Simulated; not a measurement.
# States layer by layer in Mg/Ir(111)

The density of states of Mg/Ir(111), projected onto the atoms of each layer (PBE, 6 × 6 k-points in the plane). Symbols along the top name the layers, the dashed line is the Fermi level. The brightest or darkest 1 % of values share one colour.

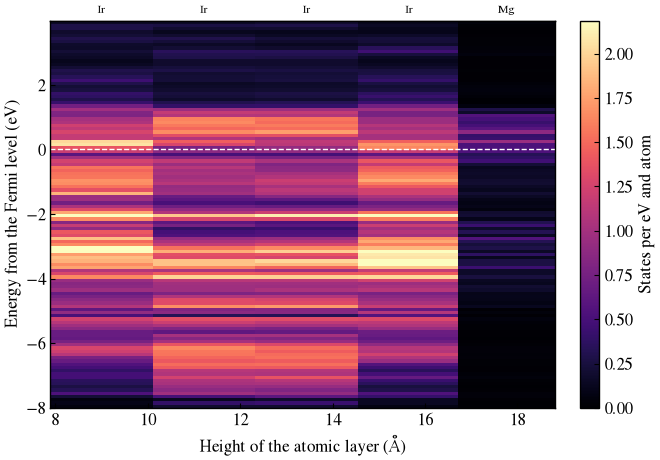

Within 1 eV of the Fermi level the Ir layers at 9.0 and 15.7 Å have the most states, 1.32 per eV and atom, and the Mg layer at 17.8 Å (one atom a cell, where full layers have four) the fewest, 0.42. There is one Mg atom to 25.5 Å² of surface. Mg sits on the upper face alone, in fcc hollows; whether it would rather sit elsewhere isn't told here. The lower face is bare. Spin–orbit coupling is left out.

Values given without a source come from calculations.

The run (relaxation of atoms and DOS, PBE, MgIr16, 17 atoms, k-mesh 6×6×1, cutoff 420 eV) took 2.6 min on 4 threads of Arm Neoverse V1, shared host.
